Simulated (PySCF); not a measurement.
Geometry relaxation, with input and output: H2

H2, computed with RKS PBE0-D4/def2-TZVP, density fitting (PySCF 2.14.0).

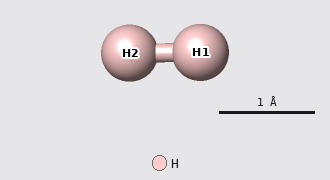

The input geometry (ball-and-stick view, seen on its broad side; atoms are numbered from 1 in the order of the input).

### Summary

| quantity | value |
| --- | --- |
| outcome | converged |
| total energy | −31.7908 eV |
| largest force (length of the vector) at the end | under 0.001 eV/Å |
| hardware | 4 threads of Oxide Virtual Turin-like, 27 GiB of memory available, shared host |
| wall time | 1.3 s (CPU time 2.2 s) |
| peak memory | 0.17 GiB |

### Input file
```python
import json, numpy as np
from pyscf import gto, scf, dft, mp, cc
EV, BOHR = 27.211386245988, 0.529177210903
mol = gto.M(atom="""
H -1.650667 -0.109000 -1.320377
H -1.131986 -0.642336 -1.402150
""", basis="def2-tzvp", charge=0, spin=0, max_memory=7225, verbose=0)
def mean_field(mol, dm=None):
    mf = dft.RKS(mol, xc="pbe0").density_fit()
    mf.conv_tol = 1e-9; mf.grids.level = 4
    mf.kernel(dm0=dm)
    if not mf.converged: mf = mf.newton().run(mf.mo_coeff, mf.mo_occ)
    assert mf.converged
    return mf
def d4(mol):
    from pyscf.dispersion.dftd4 import DFTD4Dispersion
    real = gto.M(atom=[(mol.atom_pure_symbol(i), mol.atom_coord(i)) for i in range(2)], unit='B', charge=mol.charge, spin=None, basis='def2-svp', verbose=0)
    r = DFTD4Dispersion(real, xc="pbe0", atm=True).get_dispersion(grad=True); return r["energy"], r["gradient"]
def energy_and_gradient(mol, dm=None):
    mf = mean_field(mol, dm); e, g = d4(mol)
    return mf, (mf.e_tot + e) * EV, (mf.nuc_grad_method().kernel()[:2] + g) * EV / BOHR
out = {}
# rational-function steps on a BFGS-updated Hessian; the first Hessian (eV/A^2) comes from GFN2-xTB
H = np.load("h0.npy"); x = mol.atom_coords(unit="A").ravel(); dm = old = None; trust = 0.2; steps = []
for it in range(90):
    mol.set_geom_(x.reshape(-1, 3), unit="A"); mf, e, g = energy_and_gradient(mol, dm); g = g.ravel(); dm = mf.make_rdm1()
    print(f"relax step {it + 1}: E = {e:.6f} eV, largest force component {abs(g).max():.4f} eV/A", flush=True); steps.append([e, x.reshape(-1, 3).tolist(), (-g).reshape(-1, 3).tolist()])
    if abs(g).max() < 0.008: out['converged'] = True; break
    if old is not None:
        s, z = x - old[0], g - old[1]
        if s @ z > 1e-8: H = H + np.outer(z, z) / (s @ z) - np.outer(H @ s, H @ s) / (s @ H @ s)
        trust = max(0.03, trust / 2) if e > old[2] + 1e-4 else min(0.35, trust * 1.3)
    w, V = np.linalg.eigh(H); w = np.maximum(abs(w), 0.08); f = V.T @ g; M = np.diag(np.append(w, 0.0)); M[-1, :-1] = M[:-1, -1] = f
    dx = V @ (-f / (w - np.linalg.eigvalsh(M)[0])); big = np.linalg.norm(dx.reshape(-1, 3), axis=1).max(); dx *= min(1, trust / big)
    old = (x, g, e); x = x + dx
out.update(energy=e, forces=steps[-1][2], positions=steps[-1][1], steps=steps)
out['s2'] = mf.spin_square()[0]; out['nelec'] = mol.nelec
print(f"Total energy {out['energy']:.6f} eV, <S^2> {out['s2']:.4f}")
json.dump(out, open("out.json", "w"), default=float)
```

Command:
```bash
OMP_NUM_THREADS=4 python run.py
```

### Output
```
relax step 1: E = -31.790696 eV, largest force component 0.0614 eV/A
relax step 2: E = -31.790798 eV, largest force component 0.0082 eV/A
relax step 3: E = -31.790800 eV, largest force component 0.0001 eV/A
```

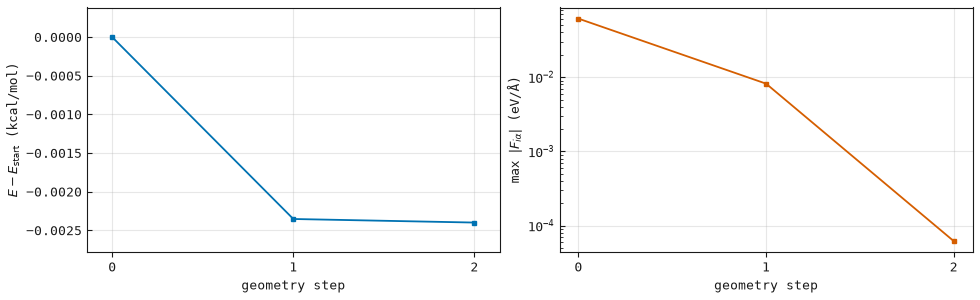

Progress of the relaxation, step by step (the first geometry is step 0 here and step 1 in the log). The atoms keep their places after the best rigid fit (all moves are under 0.005 Å). Over 2 geometry steps the energy falls by next to nothing (0.0 kcal/mol). The largest force component goes from 0.061 to under 0.0001 eV/Å.

```
Total energy -31.790800 eV, <S^2> 0.0000
```

### Trajectory as extended XYZ (Å, eV, eV/Å), 3 frames, from step=1 to step=3
```
2
Properties=species:S:1:pos:R:3:forces:R:3 step=1 energy=-31.79070
H    -1.6507   -0.1090   -1.3204    0.0597  -0.0614  -0.0094
H    -1.1320   -0.6423   -1.4022   -0.0597   0.0614   0.0094
2
Properties=species:S:1:pos:R:3:forces:R:3 step=2 energy=-31.79080
H    -1.6497   -0.1100   -1.3205   -0.0079   0.0082   0.0013
H    -1.1329   -0.6414   -1.4020    0.0079  -0.0082  -0.0013
2
Properties=species:S:1:pos:R:3:forces:R:3 step=3 energy=-31.79080
H    -1.6498   -0.1099   -1.3205    0.0001  -0.0001   0.0000
H    -1.1328   -0.6415   -1.4020   -0.0001   0.0001   0.0000
```
